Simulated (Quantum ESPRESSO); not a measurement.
# Electron bands of BiSCl

A single layer of BiSCl with a hexagonal cell, 3.5 Å from its lowest to its highest nuclei, with a = 3.927 Å in the plane. The plot shows bands computed with PBE in Quantum ESPRESSO (a plane-wave cutoff of 1034 eV). Dots are the computed points. Zero is the top of the valence band.

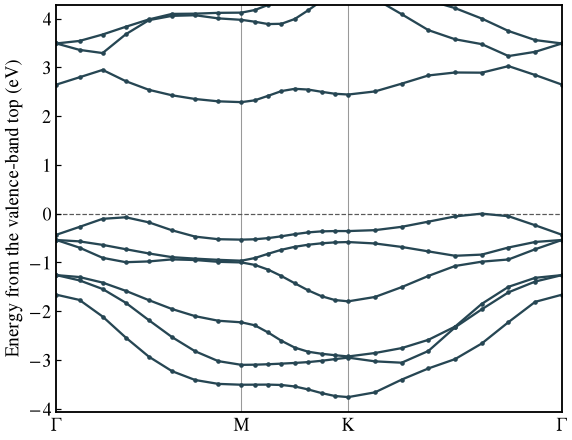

Along this path the valence-band top lies between Γ and K (about 38 % of the way from Γ) and the conduction-band bottom at M. That makes an indirect gap of 2.29 eV. Vertical transitions start at 2.72 eV, between Γ and M (about 50 % of the way from Γ). The uppermost set of filled bands, six in number, spans 3.8 eV on these lines. PBE as a rule gives too small a gap, so the measured one is probably larger. Spin–orbit coupling is left out.

```
point  highest filled (eV)  lowest empty (eV)  difference (eV)
    Γ                −0.43               2.65             3.08
    M                −0.53               2.29             2.82
    K                −0.36               2.44             2.80
```

Measured cost of this study's runs, whether or not they are used above (Quantum ESPRESSO's pw.x, PBE, BiSCl, 3 atoms, cutoff 76 Ry), all on 4 MPI ranks of Arm Neoverse V2, shared host:

| run | k-mesh | wall time |
| --- | --- | --- |
| SCF | 9×9×1 | 23 s |
| bands at fixed density | – | 14 s |

Each time is that of one step. Some steps read the files of earlier runs, which need not all be listed here.

[This study's Quantum ESPRESSO runs used version 7.5.]
